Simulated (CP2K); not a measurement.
**AlBH2OF2 (SMILES O[B](F)[AlH][F]): BLYP-D3(BJ)/DZVP-MOLOPT-SR-GTH (core potential)**

What is the vertical singlet–triplet gap of AlBH2OF2 at BLYP-D3(BJ)/DZVP-MOLOPT-SR-GTH (core potential)? 

The calculation is run with CP2K 2026.2.

1 further run of the same task is left out (set aside as unsound or not needed).

**1. The molecule**

AlBH2OF2: 7 atoms, total charge 0, spin state singlet. SMILES: `O[B](F)[AlH][F]`. The shape is that of a PBE0-D4/def2-TZVP optimisation. This is one conformer, not always the lowest.

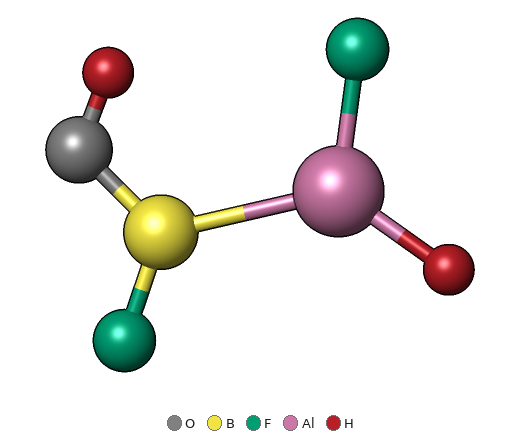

Viewed from a chosen angle; oxygen grey, boron yellow, fluorine teal, aluminium pink, hydrogen red.

**2. The energy at BLYP-D3(BJ)/DZVP-MOLOPT-SR-GTH (core potential)**

calc.inp

```
&GLOBAL
    PROJECT_NAME calc
    RUN_TYPE ENERGY
    PRINT_LEVEL MEDIUM
&END GLOBAL

&FORCE_EVAL
    METHOD Quickstep
    &DFT
        BASIS_SET_FILE_NAME BASIS_MOLOPT
        POTENTIAL_FILE_NAME GTH_POTENTIALS
        # Quickstep
        &QS
            METHOD GPW
            EPS_DEFAULT 1.0E-10
        &END QS
        &MGRID
            CUTOFF 400
            REL_CUTOFF 50
            NGRIDS 4
        &END MGRID
        # isolated system
        &POISSON
            PERIODIC NONE
            POISSON_SOLVER MULTIPOLE
        &END POISSON
        # SCF settings
        &SCF
            SCF_GUESS ATOMIC
            EPS_SCF 1.0E-06
            MAX_SCF 100
            ADDED_MOS 10
            &DIAGONALIZATION
                ALGORITHM STANDARD
            &END DIAGONALIZATION
            &MIXING
                METHOD BROYDEN_MIXING
                ALPHA 0.3
                NBUFFER 8
            &END MIXING
        &END SCF
        &XC
            &XC_FUNCTIONAL BLYP
            &END XC_FUNCTIONAL
            &VDW_POTENTIAL
                POTENTIAL_TYPE PAIR_POTENTIAL
                &PAIR_POTENTIAL
                    TYPE DFTD3(BJ)
                    PARAMETER_FILE_NAME dftd3.dat
                    REFERENCE_FUNCTIONAL BLYP
                    R_CUTOFF 15
                &END PAIR_POTENTIAL
            &END VDW_POTENTIAL
        &END XC
        &PRINT
            &MOMENTS
                PERIODIC F
                REFERENCE COM
                MAX_MOMENT 1
            &END MOMENTS
            &MO ON
                ENERGIES T
                OCCUPATION_NUMBERS T
                NDIGITS 6
                &EACH
                    QS_SCF 0
                &END EACH
                ADD_LAST NUMERIC
            &END MO
            &HIRSHFELD OFF
            &END HIRSHFELD
        &END PRINT
    &END DFT
    &SUBSYS
        &CELL
            ABC 9.3 10.5 11.5
            PERIODIC NONE
        &END CELL
        &COORD
            UNIT bohr
            O      0.8736204    -0.3146394     3.3429255
            B      0.9671618    -1.2766990     0.9809568
            F      2.2124913    -3.4483722     0.7454970
            Al    -0.7776223     0.5699414    -2.1960507
            F     -2.1782873     3.2372898    -1.3186509
            H     -0.0376055     1.2515656     3.4487502
            H     -0.9441072    -0.1477766    -5.0895994
        &END COORD
        &TOPOLOGY
            &CENTER_COORDINATES
            &END CENTER_COORDINATES
        &END TOPOLOGY
        &KIND O
            BASIS_SET DZVP-MOLOPT-SR-GTH-q6
            POTENTIAL GTH-BLYP-q6
        &END KIND
        &KIND B
            BASIS_SET DZVP-MOLOPT-SR-GTH-q3
            POTENTIAL GTH-BLYP-q3
        &END KIND
        &KIND F
            BASIS_SET DZVP-MOLOPT-SR-GTH-q7
            POTENTIAL GTH-BLYP-q7
        &END KIND
        &KIND Al
            BASIS_SET DZVP-MOLOPT-SR-GTH-q3
            POTENTIAL GTH-BLYP-q3
        &END KIND
        &KIND H
            BASIS_SET DZVP-MOLOPT-SR-GTH-q1
            POTENTIAL GTH-BLYP-q1
        &END KIND
    &END SUBSYS
&END FORCE_EVAL
```

The run is started by

```sh
$ OMP_NUM_THREADS=1 cp2k.psmp calc.inp > calc.out
```

The log of the run:

```text
CP2K| version string:                                       CP2K version 2026.2
[...]
 GLOBAL| Method name                                                        CP2K
[...]
 GLOBAL| Run type                                                         ENERGY
[...]
 DFT| Spin restricted Kohn-Sham (RKS) calculation                            RKS
 DFT| Multiplicity                                                             1
[...]
 DFT| Charge                                                                   0
[...]
 FUNCTIONAL| BECKE88:
 FUNCTIONAL| LYP:
[...]
 QS| Method:                                                                 GPW
[...]
 QS| Density cutoff [a.u.]:                                                200.0
[...]
 QS| Relative density cutoff [a.u.]:                                        25.0
[...]
                             - Atoms:                                          7
[...]
                             - Spherical basis functions:                     75
[...]
 Number of electrons:                                                         28
[...]
     1 NoMix/Diag. 0.30E+00    1.0     1.00598826       -70.2388072895 -7.02E+01
[...]
    30 Broy./Diag. 0.30E+00    1.4     0.00000066       -70.6767746124  3.62E-06
  *** SCF run converged in    30 steps ***
[...]
  Overlap energy of the core charge distribution:               0.00000229531936
  Self energy of the core charge distribution:               -185.44952897217473
  Core Hamiltonian energy:                                     52.63790117963852
  Hartree energy:                                              77.54255497297798
  Exchange-correlation energy:                                -15.39962605568519
  Dispersion energy:                                           -0.00807803250485
  Total energy:                                               -70.67677461242889
[...]
                     Mulliken Population Analysis
 #  Atom  Element  Kind  Atomic population                           Net charge
       1     O        1          6.154141                             -0.154141
       2     B        2          2.793882                              0.206118
       3     F        3          7.187054                             -0.187054
       4     Al       4          2.622094                              0.377906
       5     F        3          7.437727                             -0.437727
       6     H        5          0.855604                              0.144396
       7     H        5          0.949499                              0.050501
 # Total charge                             28.000000                 -0.000000
[...]
  Dipole moment [Debye]
    X= -0.3281549E+00 Y=  0.3993680E+00 Z= -0.3764394E+00  Total=      0.6394428
 ENERGY| Total FORCE_EVAL ( QS ) energy [hartree]            -70.676774612428886
[...]
```

It took 41 s on 1 thread of Arm Neoverse V2, shared host; peak memory 1.6 GiB.

**3. The triplet, same level**

run.inp

```
&FORCE_EVAL
    METHOD QS
    &DFT
        BASIS_SET_FILE_NAME BASIS_MOLOPT
        POTENTIAL_FILE_NAME GTH_POTENTIALS
        MULTIPLICITY 3
        UKS T
        # Quickstep
        &QS
            METHOD GPW
            EPS_DEFAULT 1.0E-10
        &END QS
        # plane-wave cutoff in Ry
        &MGRID
            CUTOFF 400
            REL_CUTOFF 50
            NGRIDS 4
        &END MGRID
        &POISSON
            PERIODIC NONE
            POISSON_SOLVER MULTIPOLE
        &END POISSON
        &SCF
            SCF_GUESS ATOMIC
            EPS_SCF 1.0E-06
            MAX_SCF 40
            &OT
                MINIMIZER DIIS
                PRECONDITIONER FULL_SINGLE_INVERSE
            &END OT
            &OUTER_SCF
                EPS_SCF 1.0E-06
                MAX_SCF 10
            &END OUTER_SCF
        &END SCF
        &XC
            &XC_FUNCTIONAL BLYP
            &END XC_FUNCTIONAL
            &VDW_POTENTIAL
                POTENTIAL_TYPE PAIR_POTENTIAL
                &PAIR_POTENTIAL
                    TYPE DFTD3(BJ)
                    PARAMETER_FILE_NAME dftd3.dat
                    REFERENCE_FUNCTIONAL BLYP
                    R_CUTOFF 15
                &END PAIR_POTENTIAL
            &END VDW_POTENTIAL
        &END XC
        &PRINT
            &MOMENTS
                PERIODIC F
                REFERENCE COM
                MAX_MOMENT 1
            &END MOMENTS
            &MO_CUBES
                NLUMO 3
                NHOMO -1
                WRITE_CUBE F
            &END MO_CUBES
            &HIRSHFELD OFF
            &END HIRSHFELD
        &END PRINT
    &END DFT
    &SUBSYS
        # box in angstrom
        &CELL
            ABC 9.3 10.5 11.5
            PERIODIC NONE
        &END CELL
        &COORD
            UNIT bohr
            O      0.8736204    -0.3146394     3.3429255
            B      0.9671618    -1.2766990     0.9809568
            F      2.2124913    -3.4483722     0.7454970
            Al    -0.7776223     0.5699414    -2.1960507
            F     -2.1782873     3.2372898    -1.3186509
            H     -0.0376055     1.2515656     3.4487502
            H     -0.9441072    -0.1477766    -5.0895994
        &END COORD
        &TOPOLOGY
            &CENTER_COORDINATES
            &END CENTER_COORDINATES
        &END TOPOLOGY
        &KIND O
            BASIS_SET DZVP-MOLOPT-SR-GTH-q6
            POTENTIAL GTH-BLYP-q6
        &END KIND
        &KIND B
            BASIS_SET DZVP-MOLOPT-SR-GTH-q3
            POTENTIAL GTH-BLYP-q3
        &END KIND
        &KIND F
            BASIS_SET DZVP-MOLOPT-SR-GTH-q7
            POTENTIAL GTH-BLYP-q7
        &END KIND
        &KIND Al
            BASIS_SET DZVP-MOLOPT-SR-GTH-q3
            POTENTIAL GTH-BLYP-q3
        &END KIND
        &KIND H
            BASIS_SET DZVP-MOLOPT-SR-GTH-q1
            POTENTIAL GTH-BLYP-q1
        &END KIND
    &END SUBSYS
&END FORCE_EVAL

&GLOBAL
    PROJECT_NAME run
    RUN_TYPE ENERGY
    PRINT_LEVEL MEDIUM
&END GLOBAL
```

The run is started by

```sh
$ OMP_NUM_THREADS=1 cp2k.psmp run.inp > run.out
```

The log of the run:

```text
CP2K| version string:                                       CP2K version 2026.2
[...]
 GLOBAL| Method name                                                        CP2K
[...]
 GLOBAL| Run type                                                         ENERGY
[...]
 DFT| Spin unrestricted (spin-polarized) Kohn-Sham calculation               UKS
 DFT| Multiplicity                                                             3
[...]
 DFT| Charge                                                                   0
[...]
 FUNCTIONAL| BECKE88:
 FUNCTIONAL| LYP:
[...]
 QS| Method:                                                                 GPW
[...]
 QS| Density cutoff [a.u.]:                                                200.0
[...]
 QS| Relative density cutoff [a.u.]:                                        25.0
[...]
                             - Atoms:                                          7
[...]
                             - Spherical basis functions:                     75
[...]
 Number of electrons:                                                         15
[...]
     1 OT DIIS     0.80E-01    2.0     0.07887998       -68.4401752558 -6.84E+01
[...]
    11 OT DIIS     0.80E-01    2.2     0.00000080       -70.5505777878 -8.88E-10
  *** SCF run converged in    11 steps ***
[...]
  Overlap energy of the core charge distribution:               0.00000229531936
  Self energy of the core charge distribution:               -185.44952897217473
  Core Hamiltonian energy:                                     52.59964622749074
  Hartree energy:                                              77.64771354265008
  Exchange-correlation energy:                                -15.34033284863029
  Dispersion energy:                                           -0.00807803250485
  Total energy:                                               -70.55057778784966
[...]
                     Mulliken Population Analysis
 #  Atom  Element  Kind  Atomic population (alpha,beta) Net charge  Spin moment
       1     O        1         3.139602     2.992786    -0.132388     0.146816
       2     B        2         1.830423     1.060926     0.108650     0.769497
       3     F        3         3.621158     3.540137    -0.161295     0.081021
       4     Al       4         1.725324     0.904455     0.370221     0.820869
       5     F        3         3.737628     3.680322    -0.417950     0.057306
       6     H        5         0.418755     0.430616     0.150629    -0.011860
       7     H        5         0.527109     0.390758     0.082133     0.136352
 # Total charge and spin       15.000000    13.000000    -0.000000     2.000000
[...]
  Dipole moment [Debye]
    X= -0.1004748E+00 Y=  0.1453548E+00 Z= -0.5549718E-02  Total=      0.1767880
[...]
 HOMO - LUMO gap [eV] :    2.363022
 ENERGY| Total FORCE_EVAL ( QS ) energy [hartree]            -70.550577787849662
[...]
```

Wall time 1.8 min (1 thread of Arm Neoverse V2, shared host); peak memory 1.2 GiB.

**4. Outcome**

Level: BLYP-D3(BJ)/DZVP-MOLOPT-SR-GTH (core potential).

| quantity | value |
| --- | --- |
| singlet: total energy | -70.67677 Eh |
| singlet: dipole moment | 0.64 D |
| singlet: HOMO energy | -6.51 eV |
| singlet: LUMO energy | -2.60 eV |
| singlet: HOMO–LUMO gap | 3.90 eV |
| singlet: dispersion energy | -21.21 kJ/mol |
| triplet: total energy | -70.55058 Eh |
| triplet: dipole moment | 0.18 D |
| triplet: HOMO energy (highest over α and β) | -3.51 eV |
| triplet: dispersion energy | -21.21 kJ/mol |
| triplet: ⟨S²⟩ | 2.003 |
| vertical energy of the triplet above the singlet | 3.434 eV |

In words: At this shape the triplet lies 3.43 eV (79 kcal/mol) above the singlet.
